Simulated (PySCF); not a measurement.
## Geometry relaxation of C2H6Si

C2H6Si, computed with PBE0-D3(BJ)/def2-SVP geometry optimisation, gas phase (PySCF 2.14.0).

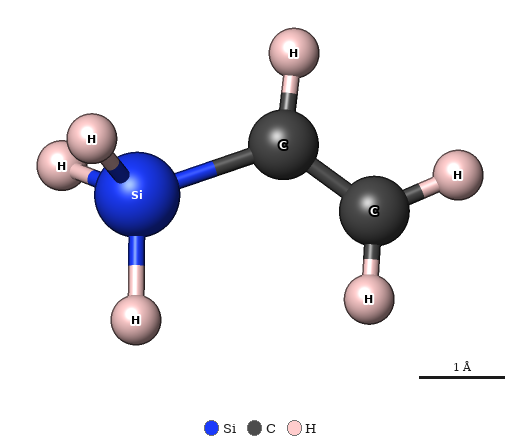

Figure 1. The starting structure (ball-and-stick view, seen at a tilt).

Summary

| quantity | value |
| --- | --- |
| outcome | converged |
| total energy | −368.907960 hartree |
| dipole moment | 0.73 D |
| point group | Cs |
| hardware | 1 CPU thread, shared host |
| wall time | 15 s |
| peak memory | 0.4 GiB |

The input
```
{"job": {"xc": "PBE0", "basis": "def2-SVP", "d3": "d3bj", "grid": 2, "kind": "geom", "shake": 0.01}, "charge": 0, "multiplicity": 1}
Si    -0.275297     1.242261    -0.179265
C      0.493380    -0.349702     0.366736
C      0.071305    -1.557363     0.010970
H     -0.709105     2.011786     0.996592
H     -1.438090     0.977118    -1.066629
H      0.697789     2.069919    -0.906039
H      1.370015    -0.269238     1.023962
H     -0.742782    -1.695957    -0.633367
H      0.577034    -2.451972     0.378489
```

The first line tells a small driver script what to run in PySCF; the rest is the geometry in Å.

Launched with:
```bash
OMP_NUM_THREADS=1 python <driver script> task.json out
```

Output
```
step   0  E = -368.90533755  max force = 0.029720
step   1  E = -368.90792572  max force = 0.002405
step   2  E = -368.90795039  max force = 0.001010
step   3  E = -368.90795977  max force = 0.000378
optimisation converged
```

Trajectory as extended XYZ (Å, eV, eV/Å), 4 frames, from step=0 to step=3
```
9
Properties=species:S:1:pos:R:3:forces:R:3 step=0 energy=-10038.42555
Si   -0.2753    1.2423   -0.1793   -0.2022  -0.1412  -0.1392
C     0.4934   -0.3497    0.3667    0.3593   0.3631   0.1842
C     0.0713   -1.5574    0.0110    1.3721  -0.1619   1.0320
H    -0.7091    2.0118    0.9966   -0.1929   0.2778   0.3688
H    -1.4381    0.9771   -1.0666   -0.1396  -0.0457  -0.0748
H     0.6978    2.0699   -0.9060    0.3438   0.2851  -0.2628
H     1.3700   -0.2692    1.0240   -0.0174  -0.0855   0.0528
H    -0.7428   -1.6960   -0.6334   -1.5283  -0.2911  -1.1466
H     0.5770   -2.4520    0.3785    0.0051  -0.2006  -0.0144
9
Properties=species:S:1:pos:R:3:forces:R:3 step=1 energy=-10038.49597
Si   -0.2755    1.2495   -0.1737   -0.0392   0.1237  -0.0346
C     0.5187   -0.3463    0.3730    0.0639  -0.0364   0.0737
C     0.0983   -1.5622    0.0100   -0.0636  -0.0043  -0.0609
H    -0.7423    2.0458    1.0065    0.0094  -0.0268  -0.0207
H    -1.4466    0.9555   -1.0572    0.0282  -0.0092   0.0084
H     0.7084    2.0983   -0.9197   -0.0313  -0.0171   0.0051
H     1.3886   -0.2834    1.0404    0.0143   0.0012   0.0100
H    -0.7619   -1.7019   -0.6547   -0.0100   0.0000   0.0023
H     0.5913   -2.4765    0.3551    0.0284  -0.0310   0.0167
9
Properties=species:S:1:pos:R:3:forces:R:3 step=2 energy=-10038.49664
Si   -0.2738    1.2471   -0.1735    0.0146   0.0520   0.0163
C     0.5294   -0.3457    0.3823   -0.0322   0.0016  -0.0130
C     0.0956   -1.5548    0.0084    0.0265  -0.0264   0.0177
H    -0.7482    2.0423    1.0021   -0.0035   0.0014  -0.0006
H    -1.4390    0.9365   -1.0566    0.0059  -0.0144  -0.0025
H     0.7010    2.0989   -0.9243   -0.0067   0.0022  -0.0058
H     1.4002   -0.2867    1.0497   -0.0096  -0.0208  -0.0159
H    -0.7688   -1.6818   -0.6537    0.0052   0.0093   0.0009
H     0.5826   -2.4769    0.3452    0.0000  -0.0049   0.0030
9
Properties=species:S:1:pos:R:3:forces:R:3 step=3 energy=-10038.49690
Si   -0.2731    1.2516   -0.1728    0.0073  -0.0195   0.0097
C     0.5260   -0.3467    0.3802   -0.0038   0.0010  -0.0024
C     0.0962   -1.5583    0.0089    0.0026   0.0130   0.0045
H    -0.7482    2.0452    1.0030   -0.0018   0.0025   0.0056
H    -1.4367    0.9388   -1.0565   -0.0068  -0.0041  -0.0073
H     0.7002    2.1035   -0.9245    0.0053   0.0018  -0.0029
H     1.3973   -0.2897    1.0468    0.0016  -0.0043  -0.0030
H    -0.7680   -1.6865   -0.6530    0.0026  -0.0058  -0.0015
H     0.5853   -2.4792    0.3476   -0.0071   0.0155  -0.0028
```

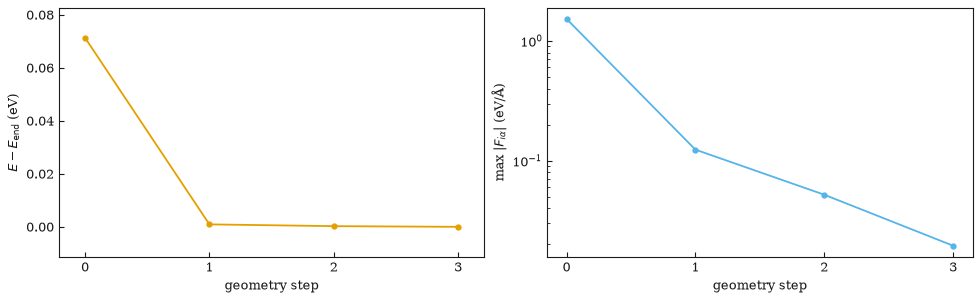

Figure 2. Progress of the relaxation, step by step (steps are counted from 0).

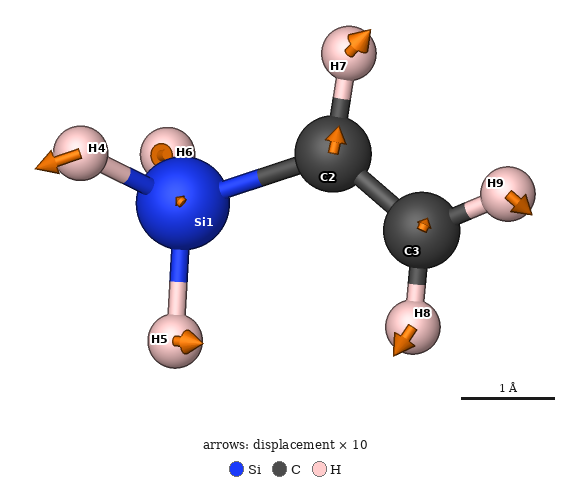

Figure 3. The starting structure with the displacements as orange arrows, magnified 10 times (ball-and-stick view, seen at a tilt). The two geometries are laid on each other by the best rigid fit. The atom that moves furthest after the best rigid fit is H4 (0.053 Å). By element the largest moves are H 0.053 Å, C 0.032 Å, Si 0.011 Å. Among the contacts that change: C3–H8 1.047 → 1.096 Å, Si1–H4 1.471 → 1.496 Å, Si1–C2 1.850 → 1.871 Å, C2–C3 1.328 → 1.338 Å. The energy falls by 0.071 eV in 3 geometry steps. The largest force component goes from 1.5 to 0.019 eV/Å. (Atoms are counted from 1 in the order of the input.)

Hardware used: one thread of Arm Neoverse N1. The machine was shared with other jobs.
